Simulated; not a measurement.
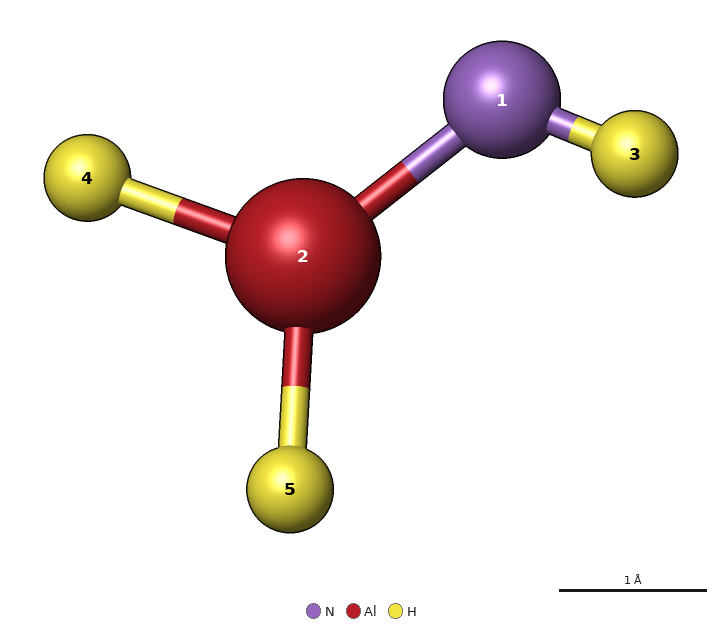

Atoms carry their numbers in the input. The species has charge −1 and is a spin singlet. The geometry was computed by an optimisation with PBE0-D4/def2-TZVPD. No frequency run is at hand to confirm it as a minimum.

Q: Describe the coordination of atom 2.

A: Al2 has 3 neighbours (N1 at 1.73, H4 at 1.63, H5 at 1.65 Å); the arrangement is trigonal planar.

Q: What is the geometry at N1?

A: N1 has 2 neighbours (Al2 at 1.73, H3 at 1.02 Å); the arrangement is bent.

The PBE0-D4/def2-TZVPD run behind this (5 atoms in its input) took 8 s (wall time) on 2 threads of Arm Neoverse V2. The host was shared, and the program was a development build.
